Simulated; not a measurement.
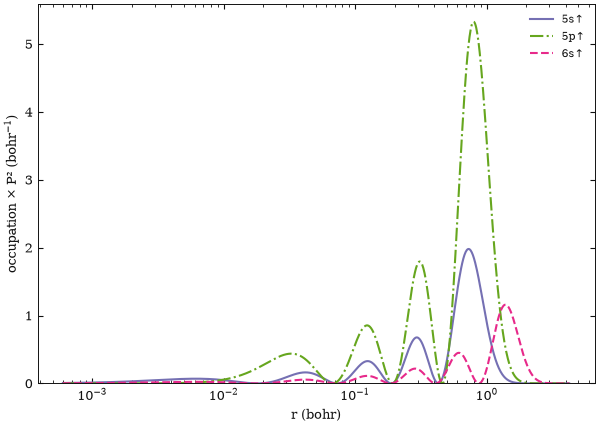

System: Po¹⁵⁺ (Z = 84, 69 electrons), configuration [Xe] 4f13 6s2 (high spin). The calculation used the in-house radial solver at this level: scalar-relativistic Kohn-Sham, r2SCAN, spin-polarised, spherical densities, finite nucleus.

The plot shows the radial probability densities P² of 5p up, 6s up and 5s up, each times its occupation.

**Describe it and give its main numbers.**

5s up: outer maximum at 0.730 bohr, ⟨r⟩ = 0.763 bohr, 4 nodes, eigenvalue −469.7 eV; 5p up: outer maximum at 0.797 bohr, ⟨r⟩ = 0.836 bohr, 3 nodes, eigenvalue −394.3 eV; 6s up: outer maximum at 1.39 bohr, ⟨r⟩ = 1.39 bohr, 5 nodes, eigenvalue −234.7 eV.

Timing: the run behind this took 0.33 s (wall time) on one thread of Arm Neoverse N1. The host was shared, so the time is rough.
